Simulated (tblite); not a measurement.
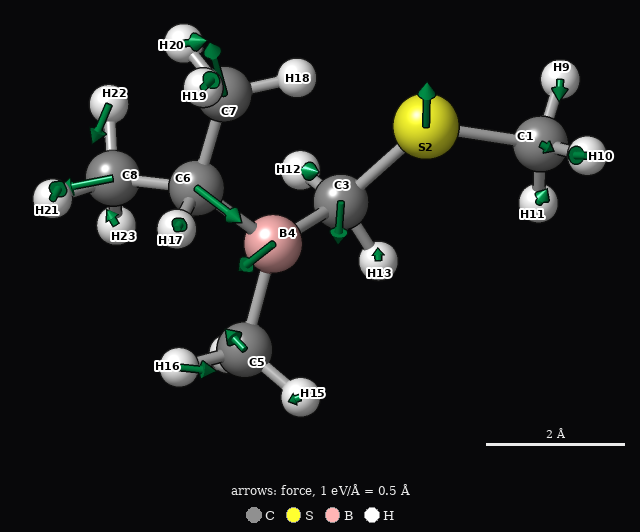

Starting geometry of C6H15BS with the computed forces as green arrows. A ball-and-stick model, seen at a tilt.

Level of theory: GFN2-xTB geometry optimisation, gas phase (tblite 0.8.0). 

### Is this structure relaxed? If not, where do the atoms go?

It isn't relaxed: the largest force vector, on a C atom, is 2.42 eV/Å. The final displacements have little in common with the starting forces (cosine between the two patterns 0.17). The S atom moves most after the best rigid fit: 1.24 Å. By element the largest moves are S 1.24 Å, H 1.04 Å, B 0.28 Å, C 0.19 Å. Among the contacts that change: C–S 1.793 → 1.843 Å, C–C 1.493 → 1.541 Å, B–C 1.613 → 1.573 Å, C–H 1.129 → 1.089 Å. Bond angles that change, for instance: C–S–C 113.8° → 98.4°, C–B–C 112.9° → 120.3°, S–C–H 113.3° → 105.8°. Among other motions, groups turn about C–S by about 55°, C–C by about 45°, C–C by about 45°. After 144 geometry steps the energy has fallen by 120.7 kJ/mol.

Run time: the GFN2-xTB geometry optimisation behind this (23 atoms in its input) took 1 s of wall time on one thread of Arm Neoverse V2, with a peak memory of 0.18 GiB. The host was shared, so the time is rough.
